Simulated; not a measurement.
# Frequency calculation of Si₂NH₅F

Si₂NH₅F, multiplicity 2, SMILES F[SiH2]N[SiH2], computed with HF/STO-3G, UHF.

The geometry was optimised with HF/STO-3G. Figures and captions count atoms from 1; the log counts them from 0 in places.

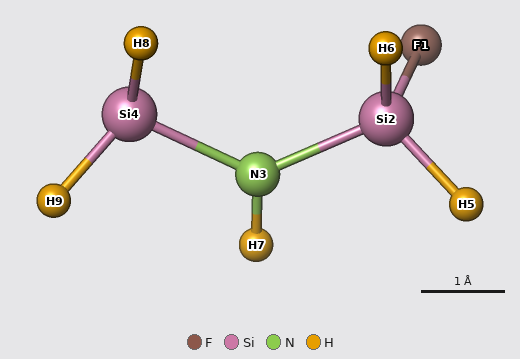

The structure (ball-and-stick view, seen at a tilt; atoms are numbered from 1 in the order of the input). Bond lengths as drawn: F–Si 1.62 Å, H–N 1.02 Å, H–Si 1.42 to 1.43 Å and N–Si 1.71 to 1.73 Å.

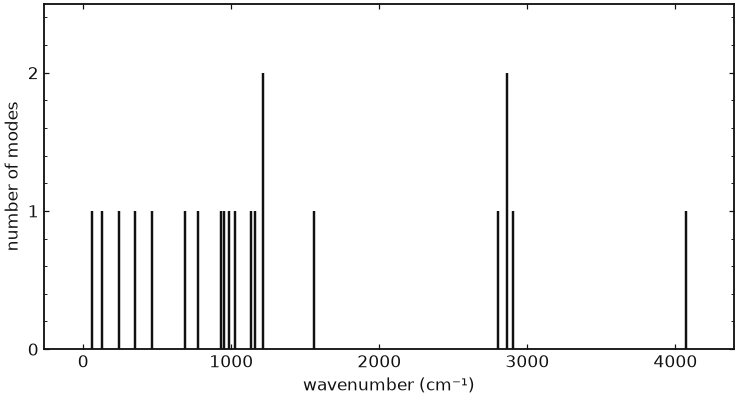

Harmonic vibrational wavenumbers from the force constants; neighbouring modes closer than 18 cm⁻¹ are counted in one stick. 21 modes from 57 to 4073 cm⁻¹, none imaginary.

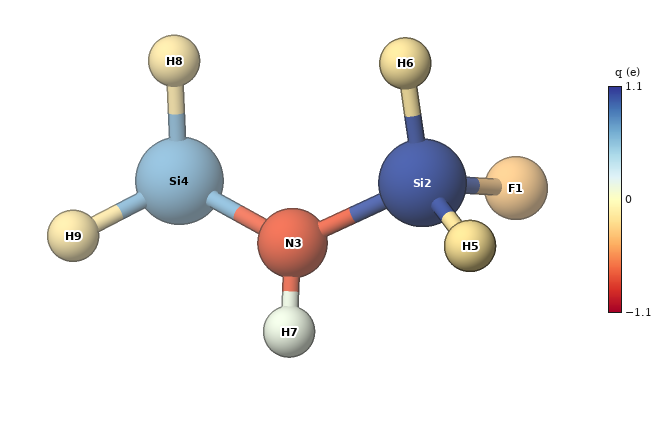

Mulliken charges, as the colour of each atom (ball-and-stick view, seen at a tilt; atoms are numbered from 1 in the order of the input). By element: F −0.35, Si +0.66 to +1.00, N −0.73 and H −0.18 to +0.13 e.

These pictures come from the run below.

## Input file
```yaml
crystal:
  periodic: [false, false, false]
  atoms:
    - {symbol: F, position_ang: [-1.786416, 1.118514, -1.214648]}
    - {symbol: Si, position_ang: [-0.287333, 1.139585, -0.609610]}
    - {symbol: "N", position_ang: [0.276858, -0.454704, -0.352024]}
    - {symbol: Si, position_ang: [-0.022258, -1.517020, 0.983360]}
    - {symbol: H, position_ang: [0.550814, 1.813327, -1.543671]}
    - {symbol: H, position_ang: [-0.326342, 1.837079, 0.630589]}
    - {symbol: H, position_ang: [0.655463, -0.909902, -1.177436]}
    - {symbol: H, position_ang: [-0.084640, -0.692565, 2.151056]}
    - {symbol: H, position_ang: [1.112154, -2.380814, 1.114984]}
basis:
  gaussian:
    orbitals: STO-3G
magnetization:
  spin_polarized: true
  initial_magnetization: 1
hamiltonian:
  xc: hf
phonons:
  temperatures:
    t_min: 298.15
    t_max: 298.15
    t_step: 1
```

Command:
```bash
dft run job.yaml --threads 1 --pin off --max-ram 3480MiB --events-out events.jsonl --progress --plain --runs-dir runs
```

## What the program printed
```
Functional definition: HF
  name "HF"
  exchange = exact_x
  correlation = 0
448 factors; integrals over basis functions are off by at most 1.2e-5 eV
mean field evaluation 1: about -19750.8146 eV, gradient 1.5e1 eV
mean field evaluation 2: about -19750.8836 eV, gradient 1.5e1 eV
mean field evaluation 4: about -19752.8222 eV, gradient 1.4e0 eV
mean field evaluation 8: about -19752.8579 eV, gradient 2.0e-4 eV
mean field -19752.85650687 eV, -725.9040876604 hartree, gradient 2.4e-5 eV, S^2 0.751794; 0 other end points of the search recorded, 0 dependent functions left out
the calculation of the forces begins
reference -19752.85650687 eV, -725.9040876604 hartree; 25, 24 occupied and 8, 9 virtual orbitals, 448 factors
these checks for a lower state are left out or cut short: stability, starts, cluster_reference, orbital_swaps, neighbouring_geometries, increment
448 factors; integrals over basis functions are off by at most 1.2e-5 eV
mean field evaluation 16: about -19752.8564 eV, gradient 7.3e-5 eV
mean field -19752.85639890 eV, -725.9040836924 hartree, gradient 1.2e-6 eV, S^2 0.751795; 0 other end points of the search recorded, 0 dependent functions left out
[... from here on the field's lines of each further geometry are left out, up to the last ...]
the calculation of the forces begins
reference -19752.85649526 eV, -725.9040872339 hartree; 25, 24 occupied and 8, 9 virtual orbitals, 448 factors
these checks for a lower state are left out or cut short: stability, starts, cluster_reference, orbital_swaps, neighbouring_geometries, increment
448 factors; integrals over basis functions are off by at most 1.2e-5 eV
mean field evaluation 384: about -19752.7791 eV, gradient 9.0e-5 eV
mean field -19752.85649735 eV, -725.9040873106 hartree, gradient 1.2e-6 eV, S^2 0.751791; 0 other end points of the search recorded, 0 dependent functions left out
the calculation of the forces begins
reference -19752.85649735 eV, -725.9040873106 hartree; 25, 24 occupied and 8, 9 virtual orbitals, 448 factors
Total energy: -19752.85650687 eV, -725.9040876604 hartree
Atom 0 at    -1.786416     1.118514    -1.214648 Å, force     0.000409    -0.000207     0.000013 eV/Å
Atom 1 at    -0.287333     1.139585    -0.609610 Å, force    -0.000637     0.000921     0.000127 eV/Å
Atom 2 at     0.276858    -0.454704    -0.352024 Å, force    -0.000235     0.001586    -0.001474 eV/Å
Atom 3 at    -0.022258    -1.517020     0.983360 Å, force     0.000727    -0.000563     0.001996 eV/Å
Atom 4 at     0.550814     1.813327    -1.543671 Å, force     0.000279    -0.000413     0.000091 eV/Å
Atom 5 at    -0.326342     1.837079     0.630589 Å, force     0.000152    -0.000984    -0.000304 eV/Å
Atom 6 at     0.655463    -0.909902    -1.177436 Å, force    -0.000183     0.000089     0.000213 eV/Å
Atom 7 at    -0.084640    -0.692565     2.151056 Å, force    -0.000640     0.000345    -0.000249 eV/Å
Atom 8 at     1.112154    -2.380814     1.114984 Å, force     0.000129    -0.000774    -0.000414 eV/Å
Dipole moment:     0.058363    -0.153426    -0.021937 e Å
Vibrations: 56.98 127.55 240.42 351.95 463.50 690.81 774.26 928.59 951.21 984.26 1021.85 1134.43 1157.24 1205.99 1217.01 1555.50 2801.74 2854.68 2866.08 2900.31 4073.47 cm⁻¹, zero-point energy 1.757961 eV
```

## Results in brief

- outcome: converged
- total energy: −725.904088 hartree
- basis functions: 33
- largest force: 0.002 eV/Å
- ⟨S²⟩: 0.752
- zero-point energy: 0.064604 hartree
- dipole moment: 0.80 D
- wavenumbers, lowest and highest: 57 and 4073 cm⁻¹
- hardware: 1 thread of AMD EPYC (Zen 5), 64 GiB of memory available, shared host
- wall time: 13 s
- peak memory: 0.11 GiB
